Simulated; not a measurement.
# SrCa2Si6: one candidate structure, part 2 of 3

Where does SrCa2Si6 go from the start given, Sc6FeSb2 type (P-62m, No. 189)?

DFT PBEsol, scalar-relativistic, plane waves, PAW. Earlier steps stand in the parts before.

## 3. Coarse relaxation (candidate A)

Contents of input.yaml:

```yaml
crystal:
  lattice:
    - [7.7459458662, 0.0, 0.0]
    - [-3.8729729331, 6.7081858965, 0.0]
    - [0.0, 0.0, 4.0194803114]
  atoms:
    - { symbol: Sr, position: [0.0, 0.0, 0.5] }
    - { symbol: Ca, position: [0.3333333333, 0.6666666667, 0.0] }
    - { symbol: Ca, position: [0.6666666667, 0.3333333333, 0.0] }
    - { symbol: Si, position: [0.234, 0.0, 0.0] }
    - { symbol: Si, position: [0.766, 0.766, 0.0] }
    - { symbol: Si, position: [0.0, 0.234, 0.0] }
    - { symbol: Si, position: [0.605, 0.0, 0.5] }
    - { symbol: Si, position: [0.395, 0.395, 0.5] }
    - { symbol: Si, position: [0.0, 0.605, 0.5] }
basis:
  ecutwfc: 420
kpoints:
  mp_grid: { grid: [3, 3, 4] }
hamiltonian:
  xc: pbesol
scf:
  occupations: { method: gaussian, width: 0.1 }
  lower_state_search: "off"
output:
  forces: true
  stress: true
  eigenvalues: true
relax:
  adjacent_minimum: "off"
  f_tol: 0.04
  max_steps: 70
  cell: { stress_tol: 0.4 }
```

The run is started by

```console
$ dft run input.yaml --threads 1 --pin off --max-ram 2560MiB --backend cpu --events-out ev --progress --plain --runs-dir out
```

The log of the run:

```text
Warning: RAYON_NUM_THREADS=1 ignored (pool sized by the plan → 1); use --threads N
Engine: dft, aarch64-unknown-linux-gnu
Pseudopotentials: kind: paw
Pseudopotential: Sr, paw, valence charge 10, recommended cutoff 420 eV (normal), Sr.paw
Pseudopotential: Ca, paw, valence charge 10, recommended cutoff 420 eV (normal), Ca.paw
Pseudopotential: Si, paw, valence charge 4, recommended cutoff 420 eV (normal), Si.paw
Functional definition: PBEsol
  exchange = pbesol_x
  correlation = pbesol_c
Crystal: 9 atoms, lattice volume = 208.857 Å³
Basis set: ecut = 420 eV, 4087 PW (Γ), exchange–correlation on 108×108×54 points (8 copies of the dense FFT grid, shifted against one another)
Bands: 36, of which v1, the nominal top of the filled ones, is band 27 counted from 1 (26 counted from 0)
Symmetry: 12 space group operations
Space group: P-62m (ITA 189), of the structure as read, at distance tolerance 5.9e-5 Å
k-points: 9 of 36 (time reversal used)
Non-local potential: Sr, projectors of the file, l = 0: 3, l = 1: 2, l = 2: 2
Non-local potential: Ca, projectors of the file, l = 0: 3, l = 1: 2, l = 2: 2
Non-local potential: Si, projectors of the file, l = 0: 2, l = 1: 2, l = 2: 2
PAW form: soft (Blöchl's): semilocal exchange-correlation on the pseudo side does not see the compensation charge
PAW frozen core: Sr, regenerated for the run's functional, and the local potential with it (the file was generated under x = pbe(κ = 0.804, μ = 0.2195149727645171), c = pbe(β = 0.06672455060314922))
PAW frozen core: Ca, regenerated for the run's functional, and the local potential with it (the file was generated under x = pbe(κ = 0.804, μ = 0.2195149727645171), c = pbe(β = 0.06672455060314922))
PAW frozen core: Si, regenerated for the run's functional, and the local potential with it (the file was generated under x = pbe(κ = 0.804, μ = 0.2195149727645171), c = pbe(β = 0.06672455060314922))
PAW one-centre angular grid: Sr, 110 points (default); XC on 64 Gauss nodes
PAW one-centre angular grid: Ca, 110 points (default); XC on 64 Gauss nodes
PAW one-centre angular grid: Si, 110 points (default); XC on 64 Gauss nodes
Initial density: superposition of atomic densities (neutral atoms: chi_scale 0, normalization atom), corrected by the library's trained network
Initial wavefunctions: pseudopotential atomic-orbital guess
Functional: x = pbesol(κ = 0.804, μ = 0.12345679012345678), c = pbesol(β = 0.046)
SCF iter   1: F=—  HF=-10803.089829 eV  |F-HF|=—  |Δ(HF+E_count)|=         —  Δρ=3.12e-3  dr2=2.28e-2  ethr=1.77e-3  ⟨swp⟩=12.9  Hψ=1929  notcnv=0
preconditioner: auto → Kerker (q_TF=auto, 2.178 Å⁻¹)  [metal: Δε(μ)=0.016 eV  Ē_g=5.088 eV  σ=0.100 eV  W_gap=0.09  n_scr=32 (ndim 8)  ℏωp=14.1 eV  f_vac=0.000  D(μ)=8.16/eV (n_scr^D=68)]
SCF iter   2: F=—  HF=-10803.087293 eV  |F-HF|=—  |Δ(HF+E_count)|=   2.54e-3  Δρ=1.90e-3  dr2=1.01e-2  ethr=4.23e-5  ⟨swp⟩=2.2  Hψ=519  notcnv=0
SCF iter   3: F=—  HF=-10803.084772 eV  |F-HF|=—  |Δ(HF+E_count)|=   2.52e-3  Δρ=3.25e-4  dr2=9.49e-4  ethr=1.87e-5  ⟨swp⟩=2.1  Hψ=450  notcnv=0
SCF iter   4: F=—  HF=-10803.084673 eV  |F-HF|=—  |Δ(HF+E_count)|=   9.95e-5  Δρ=1.66e-4  dr2=1.99e-4  ethr=1.76e-6  ⟨swp⟩=1.3  Hψ=312  notcnv=0
SCF iter   5: F=—  HF=-10803.084637 eV  |F-HF|=—  |Δ(HF+E_count)|=   3.54e-5  Δρ=4.70e-5  dr2=1.62e-5  ethr=3.68e-7  ⟨swp⟩=2.1  Hψ=372  notcnv=0
SCF iter   6: F=—  HF=-10803.084666 eV  |F-HF|=—  |Δ(HF+E_count)|=   2.88e-5  Δρ=1.36e-5  dr2=7.24e-7  ethr=3.01e-8  ⟨swp⟩=2.0  Hψ=391  notcnv=0
SCF iter   7: F=-10803.084666 eV  HF=-10803.084666 eV  |F-HF|=3.92e-8  |Δ(HF+E_count)|=   3.57e-8  Δρ=2.76e-6  dr2=5.08e-8  ethr=1.85e-10  ⟨swp⟩=10.0  Hψ=1604  notcnv=0
SCF 1 converged in 7 iterations: F = -10803.084666 eV  dr2 = 5.08e-8
relax step   1: F+E_penalty+E_count = -10803.08466626 eV  Δ(F+E_penalty+E_count) = +0.000e0 eV  max|allowed force component| = 1.294e0 eV/Å  Δτ_max = 0.0000 Å  P = -0.464 GPa  Ω = 208.857 Å³  (7 SCF iters, dr2 threshold 1.00e-7 eV, accepted)
Crystal: 9 atoms, lattice volume = 204.449 Å³
Basis set: ecut = 420 eV, 3999 PW (Γ), exchange–correlation on 108×108×54 points (8 copies of the dense FFT grid, shifted against one another)
Initial density: handed on by an earlier stage of this run
Initial wavefunctions: those handed on with the density
iter 1 solved again at ethr=5.58e-4 eV; its pass at ethr=3.10e-3 eV (dr2=3.01e-1 eV) is discarded
SCF iter   1: F=—  HF=-10803.974038 eV  |F-HF|=—  |Δ(HF+E_count)|=         —  Δρ=6.99e-3  dr2=3.03e-1  ethr=5.58e-4  ⟨swp⟩=1.0  Hψ=2113  notcnv=0
preconditioner: auto → Kerker (q_TF=auto, 2.185 Å⁻¹)  [metal: Δε(μ)=0.028 eV  Ē_g=5.179 eV  σ=0.100 eV  W_gap=0.16  n_scr=32 (ndim 8)  ℏωp=14.2 eV  f_vac=0.000  D(μ)=5.32/eV (n_scr^D=32)]
SCF iter   2: F=—  HF=-10803.919350 eV  |F-HF|=—  |Δ(HF+E_count)|=   5.47e-2  Δρ=3.97e-3  dr2=9.87e-2  ethr=5.58e-4  ⟨swp⟩=1.1  Hψ=326  notcnv=0
SCF iter   3: F=—  HF=-10803.893024 eV  |F-HF|=—  |Δ(HF+E_count)|=   2.63e-2  Δρ=6.81e-4  dr2=1.39e-3  ethr=1.83e-4  ⟨swp⟩=2.1  Hψ=448  notcnv=0
SCF iter   4: F=—  HF=-10803.892923 eV  |F-HF|=—  |Δ(HF+E_count)|=   1.01e-4  Δρ=2.63e-4  dr2=1.15e-4  ethr=2.58e-6  ⟨swp⟩=2.6  Hψ=516  notcnv=0
SCF iter   5: F=—  HF=-10803.892949 eV  |F-HF|=—  |Δ(HF+E_count)|=   2.65e-5  Δρ=3.77e-5  dr2=2.65e-6  ethr=2.14e-7  ⟨swp⟩=2.0  Hψ=543  notcnv=0
SCF iter   6: F=-10803.892949 eV  HF=-10803.892949 eV  |F-HF|=1.21e-7  |Δ(HF+E_count)|=   4.96e-8  Δρ=1.10e-5  dr2=4.61e-7  ethr=1.67e-9  ⟨swp⟩=7.7  Hψ=1476  notcnv=0
SCF 2 converged in 6 iterations: F = -10803.892949 eV  dr2 = 4.61e-7
relax step   2: F+E_penalty+E_count = -10803.89294911 eV  Δ(F+E_penalty+E_count) = -8.083e-1 eV  max|allowed force component| = 3.579e-1 eV/Å  Δτ_max = 0.1599 Å  P = -0.464 GPa  Ω = 204.449 Å³  energy of the carried Pulay correction = +3.926e-4 eV  (6 SCF iters, dr2 threshold 9.00e-7 eV, accepted)
Crystal: 9 atoms, lattice volume = 199.498 Å³
Basis set: ecut = 420 eV, 3901 PW (Γ), exchange–correlation on 108×108×54 points (8 copies of the dense FFT grid, shifted against one another)
iter 1 solved again at ethr=2.01e-4 eV; its pass at ethr=3.10e-3 eV (dr2=1.09e-1 eV) is discarded
SCF iter   1: F=—  HF=-10804.086232 eV  |F-HF|=—  |Δ(HF+E_count)|=         —  Δρ=3.84e-3  dr2=1.09e-1  ethr=2.01e-4  ⟨swp⟩=1.1  Hψ=1775  notcnv=0
preconditioner: auto → Kerker (q_TF=auto, 2.194 Å⁻¹)  [metal: Δε(μ)=0.017 eV  Ē_g=5.241 eV  σ=0.100 eV  W_gap=0.10  n_scr=32 (ndim 8)  ℏωp=14.4 eV  f_vac=0.000  D(μ)=5.98/eV (n_scr^D=44)]
SCF iter   2: F=—  HF=-10804.069932 eV  |F-HF|=—  |Δ(HF+E_count)|=   1.63e-2  Δρ=2.19e-3  dr2=3.59e-2  ethr=2.01e-4  ⟨swp⟩=1.0  Hψ=324  notcnv=0
SCF iter   3: F=—  HF=-10804.062488 eV  |F-HF|=—  |Δ(HF+E_count)|=   7.44e-3  Δρ=4.63e-4  dr2=7.15e-4  ethr=6.66e-5  ⟨swp⟩=2.0  Hψ=405  notcnv=0
SCF iter   4: F=—  HF=-10804.062390 eV  |F-HF|=—  |Δ(HF+E_count)|=   9.83e-5  Δρ=1.44e-4  dr2=4.24e-5  ethr=1.32e-6  ⟨swp⟩=2.1  Hψ=444  notcnv=0
SCF iter   5: F=—  HF=-10804.062389 eV  |F-HF|=—  |Δ(HF+E_count)|=   1.32e-6  Δρ=2.38e-5  dr2=1.46e-6  ethr=7.86e-8  ⟨swp⟩=2.7  Hψ=467  notcnv=0
SCF iter   6: F=-10804.062389 eV  HF=-10804.062389 eV  |F-HF|=6.11e-8  |Δ(HF+E_count)|=   4.85e-8  Δρ=6.72e-6  dr2=1.40e-7  ethr=1.67e-9  ⟨swp⟩=8.0  Hψ=1466  notcnv=0
SCF 3 converged in 6 iterations: F = -10804.062389 eV  dr2 = 1.40e-7
relax step   3: F+E_penalty+E_count = -10804.06238856 eV  Δ(F+E_penalty+E_count) = -1.694e-1 eV  max|allowed force component| = 4.595e-1 eV/Å  Δτ_max = 0.0884 Å  P = +0.375 GPa  Ω = 199.498 Å³  energy of the carried Pulay correction = +8.437e-4 eV  (6 SCF iters, dr2 threshold 9.00e-7 eV, accepted)
[... from here on, the SCF cycles and remarks between the steps are left out ...]
relax step   4: F+E_penalty+E_count = -10804.34174366 eV  Δ(F+E_penalty+E_count) = -2.794e-1 eV  max|allowed force component| = 6.400e-1 eV/Å  Δτ_max = 0.0984 Å  P = +0.683 GPa  Ω = 197.761 Å³  energy of the carried Pulay correction = +1.005e-3 eV  (6 SCF iters, dr2 threshold 9.00e-7 eV, accepted)
relax step   5: F+E_penalty+E_count = -10805.25298943 eV  Δ(F+E_penalty+E_count) = -9.112e-1 eV  max|allowed force component| = 9.259e-1 eV/Å  Δτ_max = 0.1949 Å  P = +1.224 GPa  Ω = 197.512 Å³  energy of the carried Pulay correction = +1.028e-3 eV  (6 SCF iters, dr2 threshold 9.00e-7 eV, accepted)
relax step   6: F+E_penalty+E_count = -10805.99206562 eV  Δ(F+E_penalty+E_count) = -7.391e-1 eV  max|allowed force component| = 9.517e-1 eV/Å  Δτ_max = 0.1874 Å  P = +2.177 GPa  Ω = 199.349 Å³  energy of the carried Pulay correction = +8.574e-4 eV  (6 SCF iters, dr2 threshold 9.00e-7 eV, accepted)
relax step   7: F+E_penalty+E_count = -10806.80423669 eV  Δ(F+E_penalty+E_count) = -8.122e-1 eV  max|allowed force component| = 9.703e-1 eV/Å  Δτ_max = 0.1951 Å  P = +2.510 GPa  Ω = 205.586 Å³  energy of the carried Pulay correction = +2.906e-4 eV  (6 SCF iters, dr2 threshold 9.00e-7 eV, accepted)
relax step   8: F+E_penalty+E_count = -10807.55473164 eV  Δ(F+E_penalty+E_count) = -7.505e-1 eV  max|allowed force component| = 6.352e-1 eV/Å  Δτ_max = 0.1950 Å  P = +2.811 GPa  Ω = 212.883 Å³  energy of the carried Pulay correction = -3.513e-4 eV  (6 SCF iters, dr2 threshold 9.00e-7 eV, accepted)
relax step   9: F+E_penalty+E_count = -10808.24085345 eV  Δ(F+E_penalty+E_count) = -6.861e-1 eV  max|allowed force component| = 4.683e-1 eV/Å  Δτ_max = 0.1954 Å  P = +1.702 GPa  Ω = 224.085 Å³  energy of the carried Pulay correction = -1.295e-3 eV  (6 SCF iters, dr2 threshold 9.00e-7 eV, accepted)
relax step  10: F+E_penalty+E_count = -10808.60447462 eV  Δ(F+E_penalty+E_count) = -3.636e-1 eV  max|allowed force component| = 4.361e-1 eV/Å  Δτ_max = 0.1939 Å  P = +0.714 GPa  Ω = 234.903 Å³  energy of the carried Pulay correction = -2.161e-3 eV  (7 SCF iters, dr2 threshold 9.00e-7 eV, accepted)
relax step  11: F+E_penalty+E_count = -10808.71180858 eV  Δ(F+E_penalty+E_count) = -1.073e-1 eV  max|allowed force component| = 1.650e-1 eV/Å  Δτ_max = 0.0846 Å  P = +0.268 GPa  Ω = 234.828 Å³  energy of the carried Pulay correction = -2.155e-3 eV  (6 SCF iters, dr2 threshold 9.00e-7 eV, accepted)
relax step  12: F+E_penalty+E_count = -10808.67145949 eV  Δ(F+E_penalty+E_count) = +4.035e-2 eV  max|allowed force component| = 5.419e-1 eV/Å  Δτ_max = 0.1908 Å  P = +1.430 GPa  Ω = 233.067 Å³  energy of the carried Pulay correction = -2.017e-3 eV  (6 SCF iters, dr2 threshold 9.00e-7 eV, rejected (line search))
relax step  13: F+E_penalty+E_count = -10808.74996951 eV  Δ(F+E_penalty+E_count) = -3.816e-2 eV  max|allowed force component| = 1.082e-2 eV/Å  Δτ_max = 0.0939 Å  P = -0.101 GPa  Ω = 237.787 Å³  energy of the carried Pulay correction = -2.385e-3 eV  (8 SCF iters, accepted)
Basis set: ecut = 420 eV, 4663 PW (Γ), exchange–correlation on 120×120×54 points (8 copies of the dense FFT grid, shifted against one another)
Initial wavefunctions: pseudopotential atomic-orbital guess (no wavefunctions were taken with the density)
iter 1 solved again at ethr=1.71e-6 eV; its pass at ethr=3.10e-3 eV (dr2=9.26e-4 eV) is discarded
SCF iter   1: F=—  HF=-10808.759744 eV  |F-HF|=—  |Δ(HF+E_count)|=         —  Δρ=1.32e-4  dr2=4.32e-6  ethr=1.71e-6  ⟨swp⟩=3.2  Hψ=2711  notcnv=0
eigensolver tolerance schedule: the retry pair's looser diagonalisation over-reported the residual by 213.20 of it (diagonalisation noise at 0.13 of the residual, at the tolerance the schedule requests for it); recorded, not acted on — ethr = c·dr2/N_el stays at c = 1.0e-1
preconditioner: auto → Kerker (q_TF=auto, 2.131 Å⁻¹)  [metal: Δε(μ)=0.028 eV  Ē_g=6.014 eV  σ=0.100 eV  W_gap=0.15  n_scr=32 (ndim 8)  ℏωp=13.2 eV  f_vac=0.000  D(μ)=7.09/eV (n_scr^D=56)]
SCF iter   2: F=—  HF=-10808.759693 eV  |F-HF|=—  |Δ(HF+E_count)|=   5.08e-5  Δρ=6.97e-5  dr2=1.25e-6  ethr=8.00e-9  ⟨swp⟩=2.1  Hψ=541  notcnv=0
SCF iter   3: F=—  HF=-10808.759707 eV  |F-HF|=—  |Δ(HF+E_count)|=   1.48e-5  Δρ=1.93e-6  dr2=8.73e-9  ethr=2.32e-9  ⟨swp⟩=2.0  Hψ=463  notcnv=0
SCF iter   4: F=-10808.759707 eV  HF=-10808.759707 eV  |F-HF|=1.91e-10  |Δ(HF+E_count)|=   2.08e-9  Δρ=6.61e-7  dr2=8.59e-10  ethr=1.07e-11  ⟨swp⟩=9.3  Hψ=1567  notcnv=0
SCF 14 converged in 4 iterations: F = -10808.759707 eV  dr2 = 8.59e-10
relax step  14: F+E_penalty+E_count = -10808.75970746 eV  Δ(F+E_penalty+E_count) = -9.738e-3 eV  max|allowed force component| = 9.381e-3 eV/Å  Δτ_max = 0.0000 Å  P = -0.046 GPa  Ω = 237.787 Å³  stress off target by 1.44e-1 GPa  SCF on the basis re-selected at this cell (its energy is not comparable with the rows above)  (4 SCF iters)
basis re-selected at this cell: Δ(F+E_penalty+E_count) = -9.738e-3 eV, ΔP = +0.055 GPa vs the last step (what re-selecting the basis moved, of the pressure what is left beyond the Pulay correction that the steps carried, after the strain that the cell walked since its last selection, with what the two solves' SCF thresholds leave and, on support functions, any second-order correction that the steps lacked; it is no measure of the basis error at this ecutwfc). The dense FFT grid was sized anew with the basis: this SCF ran on 60×60×27 points, the steps before it on 54×54×27, so part of this shift can come from that change (see relax.cell in the input reference). This SCF's stress stands 1.44e-1 GPa from its target on what of the cell is left free (relax.cell.stress_tol is 4.00e-1 GPa) and its largest allowed force component is 9.38e-3 eV/Å (relax.f_tol is 4.00e-2 eV/Å): within both
SCF converged after 4 iterations
Free energy (F): -10808.759707 eV
Harris-Foulkes:  -10808.759707 eV  (|F-HF|=1.91e-10)
Internal energy: -10808.724283 eV  (E = F + TS)
E sigma→0 (E₀):  -10808.741995 eV
Entropy (-TS):   -0.035425 eV (-3.936 meV/atom)
Fermi energy:    5.427208 eV
--- Per-component energies (eV) ---
  E_band       = -413.302175
  E_kinetic    = 1037.000731
  E_local      = -2693.447383  (includes V_loc(G=0)·N_el)
  E_nonlocal   = 489.643426
  E_hartree    = 858.443720
  E_xc         = -768.372724
  E_vxc        = -778.942185  (∫ρ·V_xc dr)
  E_paw        = -7310.171610  (= ΣΔE_a)
  E_vpaw       = -184.443899  (= ΣTr[D̂ρ^β])
  E_aug_tail   = 0.000026  (compensation charges beyond the density's cutoff)
  E_ewald      = -2422.381770
  E_core_change = 0.561300  (= ΣΔE_core)
  E_smearing   = -0.035425  (= −TS)
  E_closure    = 0.000000  (closes the sum)
  Σ components = -10808.759707   (vs F -10808.759707, Δ=0.00e0)
--- Forces (eV/Å), atoms counted from 1 ---
  atom   1  Sr     0.00000000    -0.00000000     0.00000000
  atom   2  Ca    -0.00000000     0.00000000     0.00000000
  atom   3  Ca     0.00000000    -0.00000000     0.00000000
  atom   4  Si    -0.00938131     0.00000000     0.00000000
  atom   5  Si     0.00469066     0.00812445     0.00000000
  atom   6  Si     0.00469066    -0.00812445     0.00000000
  atom   7  Si    -0.00291799     0.00000000     0.00000000
  atom   8  Si     0.00145899     0.00252705     0.00000000
  atom   9  Si     0.00145899    -0.00252705     0.00000000
  max |Σ_I F_I| component: 3.21e-17 eV/Å
--- Stress (GPa, compression-positive) ---
        0.002558       0.000000       0.000000
        0.000000       0.002558       0.000000
        0.000000       0.000000      -0.143561
  P = ⅓ Tr σ = -0.0461 GPa (-0.461 kbar)
--- Band table (eV; the first three rows and the last of 9) ---
  k-point 0: bands = ["-35.1867", "-35.1862", "-29.0116", "-16.3196", "-16.3196", "-16.3088", "-16.3088", "-16.2429", "-16.2416", "-11.2454", "-11.2454", "-10.9303", "-4.5457", "-4.0143", "-4.0143", "0.7782", "1.4817", "1.4817", "1.9759", "3.3470", "3.3470", "3.6920", "3.6920", "3.7741", "4.3442", "6.0857", "6.4775", "6.4775", "6.6906", "6.7509", "6.7509", "7.3302", "7.3302", "8.0721", "8.3339", "8.3339"]
  k-point 1: bands = ["-35.1837", "-35.1833", "-29.0012", "-16.3129", "-16.3129", "-16.3032", "-16.3032", "-16.2908", "-16.2883", "-11.2132", "-11.2132", "-11.1234", "-3.9279", "-3.4795", "-3.4795", "0.3147", "0.5113", "0.5113", "2.2613", "2.5767", "2.5767", "2.6212", "3.8561", "3.8561", "4.7574", "5.1703", "5.1703", "6.3359", "6.6276", "6.6276", "7.8100", "7.8100", "7.9059", "8.2557", "9.0132", "9.0132"]
  k-point 2: bands = ["-35.1808", "-35.1804", "-28.9908", "-16.3382", "-16.3346", "-16.3062", "-16.3062", "-16.2977", "-16.2977", "-11.3058", "-11.1806", "-11.1806", "-2.2120", "-2.1274", "-1.9722", "-1.9722", "-1.8088", "-1.8088", "3.2928", "3.2928", "3.4687", "3.5946", "3.5946", "3.9996", "4.0263", "4.7754", "5.1616", "5.1616", "5.2485", "5.2485", "7.9550", "7.9550", "8.2790", "8.4339", "8.6123", "8.6123"]
  k-point 8: bands = ["-35.1806", "-35.1806", "-28.9908", "-16.3364", "-16.3364", "-16.3071", "-16.3020", "-16.3020", "-16.2968", "-11.3057", "-11.1807", "-11.1807", "-2.0960", "-2.0960", "-1.9680", "-1.9303", "-1.9303", "-1.8914", "3.3069", "3.3603", "3.3603", "3.5224", "3.7227", "3.7227", "4.7894", "4.7894", "4.7997", "4.7997", "4.8998", "5.5488", "7.9406", "8.2435", "8.2435", "8.5521", "8.8327", "8.8327"]
--- Relaxed structure (13 steps of the walk, 12 accepted, 1 SCFs on fresh bases) ---
  F+E_penalty+E_count = -10808.75970746 eV   max|allowed force component| = 9.381e-3 eV/Å   (the final SCF, on the basis selected at the relaxed cell)
  cell:  # Å, volume = 237.7870 Å³
    - [8.427587954687397, 0.0, 0.0]
    - [-4.213793977343698, 7.298505261387024, 0.0]
    - [0.0, 0.0, 3.865902761360842]
  atoms:
    - { symbol: Sr, position: [1.267830027947989e-18, 1.838919131801246e-18, 0.49999999999999994] }
    - { symbol: Ca, position: [0.3333333333333333, 0.6666666666666667, 0.0] }
    - { symbol: Ca, position: [0.6666666666666667, 0.3333333333333333, 0.0] }
    - { symbol: Si, position: [0.27353456279639865, 1.8389191318012463e-18, 0.0] }
    - { symbol: Si, position: [0.7264654372036012, 0.7264654372036013, 0.0] }
    - { symbol: Si, position: [2.7755575615628914e-17, 0.2735345627963988, 0.0] }
    - { symbol: Si, position: [0.42507137258850275, 1.8389191318012463e-18, 0.49999999999999994] }
    - { symbol: Si, position: [0.5749286274114972, 0.5749286274114972, 0.49999999999999994] }
    - { symbol: Si, position: [-5.551115123125783e-17, 0.4250713725885027, 0.49999999999999994] }
```

Wall time 1.7 min (1 thread of Arm Neoverse V1, shared host); peak memory 0.43 GiB.

Relaxation path:

| step | energy from step 1 (eV/cell) | largest force component (eV/Å) | pressure (GPa) | volume (Å³) |
| --- | --- | --- | --- | --- |
| 1 | 0.0000 | 1.2942 | -0.46 | 208.86 |
| 2 | -0.8083 | 0.3579 | -0.46 | 204.45 |
| 3 | -0.9777 | 0.4595 | 0.38 | 199.50 |
| 4 | -1.2571 | 0.6400 | 0.68 | 197.76 |
| 5 | -2.1683 | 0.9259 | 1.22 | 197.51 |
| 6 | -2.9074 | 0.9517 | 2.18 | 199.35 |
| 7 | -3.7196 | 0.9703 | 2.51 | 205.59 |
| 8 | -4.4701 | 0.6352 | 2.81 | 212.88 |
| 9 | -5.1562 | 0.4683 | 1.70 | 224.09 |
| 10 | -5.5198 | 0.4361 | 0.71 | 234.90 |
| 11 | -5.6271 | 0.1650 | 0.27 | 234.83 |
| 12 | -5.5868 | 0.5419 | 1.43 | 233.07 |
| 13 | -5.6653 | 0.0108 | -0.10 | 237.79 |
| 14 | -5.6750 | 0.0094 | -0.05 | 237.79 |

Step 1 is the start. Step 14 repeats the geometry before it on a plane-wave basis chosen anew for that cell, so its energy need not be comparable with the rows above. Step 12 was tried and not accepted.

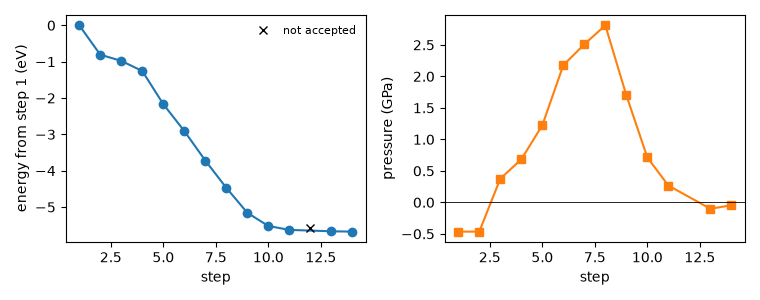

Energy and pressure along the relaxation.

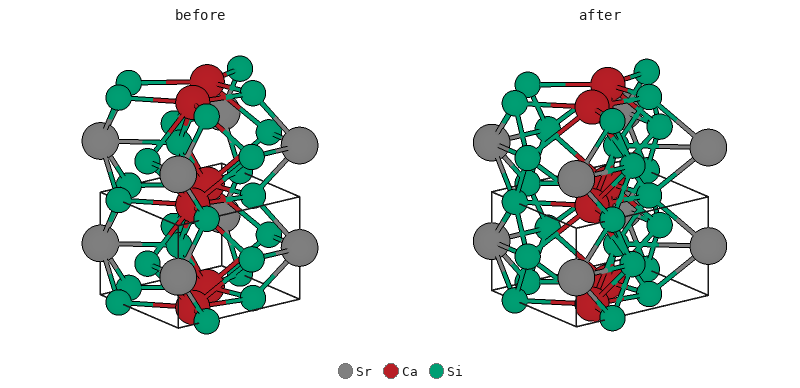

Before and after, at one scale.

|  | before | after | change |
| --- | --- | --- | --- |
| a (Å) | 7.746 | 8.428 | +8.8 % |
| b (Å) | 7.746 | 8.428 | +8.8 % |
| c (Å) | 4.019 | 3.866 | -3.8 % |
| volume (Å³/atom) | 23.21 | 26.42 | +13.9 % |
| shortest distance (Å) | 2.706 | 2.317 | -14.4 % |
| space group (0.01 Å) | P-62m | P-62m | same |

Forces and stress were held to the start's 12 operations: a distortion of lower symmetry was not tested.

[end of part 2 of 3]
